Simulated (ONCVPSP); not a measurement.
## Run report: In, pseudopotential generation

Indium (In, Z = 49), core [Kr] 4d10, reference valence 5s2 (an ion of charge +1), valence charge 3. Level asked for: ONCV potential, PBE, fully relativistic, made with ONCVPSP 4.0.1.

**The input**
```
# ATOM AND REFERENCE CONFIGURATION
# atsym  z   nc   nv     iexc    psfile
  In 49.00    9    1        4      upf
#
#   n    l    f
    1    0    2.00
    2    0    2.00
    2    1    6.00
    3    0    2.00
    3    1    6.00
    3    2   10.00
    4    0    2.00
    4    1    6.00
    4    2   10.00
    5    0    2.00
#
# PSEUDOPOTENTIAL AND OPTIMIZATION
# lmax
    2
#
#   l,   rc,      ep,       ncon, nbas, qcut
    0    1.60    0.00    3    7    4.80
    1    1.55    0.24    4    7    5.40
    2    1.50    0.46    4    8    5.90
#
# LOCAL POTENTIAL
# lloc, lpopt,  rc(5),   dvloc0
    4    5    1.20    0.00
#
# VANDERBILT-KLEINMAN-BYLANDER PROJECTORs
# l, nproj, debl
    0    3    1.80
    1    2    1.50
    2    2    2.10
#
# MODEL CORE CHARGE
# icmod, fcfact, rcfact
    3    4.25    1.20
#
# LOG DERIVATIVE ANALYSIS
# epsh1, epsh2, depsh
   -2.00    5.00    0.02
#
# OUTPUT GRID
# rlmax, drl
    6.00    0.01
#
# TEST CONFIGURATIONS
# ncnf
    4
# nvcnf
#   n    l    f
    2
    5    0    2.00
    5    1    1.00
#
    1
    5    0    1.00
#
    2
    5    0    2.00
    5    1    0.50
#
    2
    5    0    1.00
    5    1    2.00
#
```

Command:
```bash
oncvpspr.x < In.dat > In.out
```

**Log (extracts)**
```
ONCVPSP  (Optimized Norm-Conservinng Vanderbilt PSeudopotential)
relativistic version 4.0.1

#   n    l    f        energy (Ha)
    1    0    2.00    -1.0195839D+03
    2    0    2.00    -1.5285071D+02
    2    1    6.00    -1.3480610D+02    -1.4255575D+02
    3    0    2.00    -2.9228554D+01
    3    1    6.00    -2.3675230D+01    -2.5075034D+01
    3    2   10.00    -1.6044971D+01    -1.6331746D+01
    4    0    2.00    -4.6687023D+00
    4    1    6.00    -3.0686349D+00    -3.3128791D+00
    4    2   10.00    -9.4531589D-01    -9.7699404D-01
    5    0    2.00    -5.4841663D-01

Reference configufation results
  iterations    22
  all-electron total energy (Ha)   -5.88301701D+03

Begin loop to  construct optimized pseudo wave functions
and semi-local pseudopoentials for all angular momenta

   Wellstate for l =  0  n =  6 kap= -1
     eigenvalue =   1.2516
     asymptotic potential =   1.7516
     half-point radius =  2.8307

   Wellstate for l =  0  n =  7 kap= -1
     eigenvalue =   3.0516
     asymptotic potential =   3.5516
     half-point radius =  3.1286

Calculating optimized projector #   1

 for l=   0

    Fraction of norm inside rc  0.128516
    Optimizing pswf for qcut=   4.81 a_B^-1,  ecut=  11.57 Ha
    Residual kinetic energy error=  3.12D-04 Ha
 ERROR pspot:  first pseudo wave function has node,          program will stop
 ERROR pspot: try changing psp parameters for this l
```

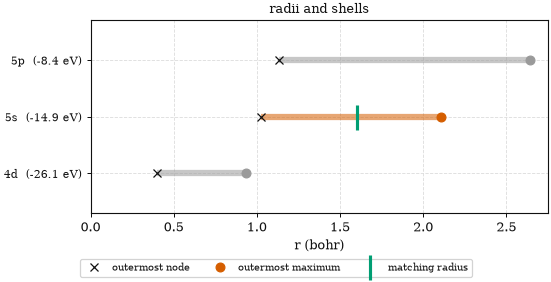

Outer shells of the all-electron reference atom: each bar runs from the outermost node (or the nucleus) to the outermost maximum of u(r); the tick is the radius chosen for the pseudo-wave. Shells without a tick have no pseudo-wave of their own. Levels, nodes and maxima are from ld1.x, scalar-relativistic.

- Radii against the shells: 5s: 1.60 bohr, between node and maximum.

**Outcome**

```tsv
quantity	value
outcome	ended with an error
hardware	1 CPU thread, shared host
```

**Diagnosis**

The generator stopped with the message “ERROR pspot: first pseudo wave function has node, program will stop”. In words: the optimised pseudo-wave of the first projector has a node, so the radial equation cannot be inverted for a potential. It was at work on the s channel when it stopped.

Timing: the ONCVPSP run behind this lasted 0.21 s of wall time on one thread (processor not recorded).
